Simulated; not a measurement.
# Which axis? Three views of CsPbCl₃

CsPbCl₃, tetragonal, space group I4/mcm (No. 140), a = 7.775 Å and c = 11.384 Å. The picture shows the structure after relaxing cell and atoms with PBEsol.

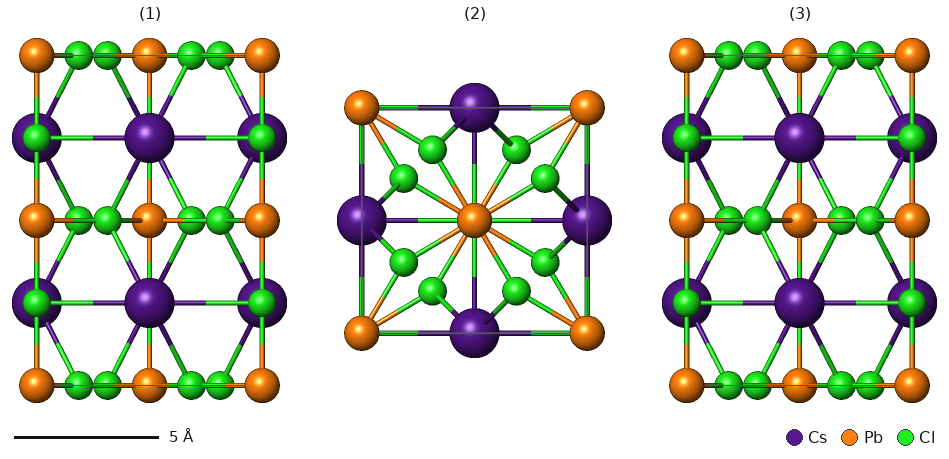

## Read from the plot

1. Which panel looks down c?

## Answers

1. Panel (2). Down c the outline of a tetragonal cell is a square, 7.78 Å on a side. The other two show rectangles of 7.78 by 11.38 Å.

Atoms that lie behind one another merge in such a view: the 45 balls drawn show at 27 places down a, 27 places down b and 17 places down c.

The structure was constructed for the calculation and doesn't come from an experiment.

Run time: 60 s on 4 threads of Intel Xeon Platinum 8375C at 2.90GHz (Ice Lake), shared host (cell relaxation, PBEsol, CsPbCl3, 10 atoms, k-mesh 6×6×6, cutoff 420 eV).
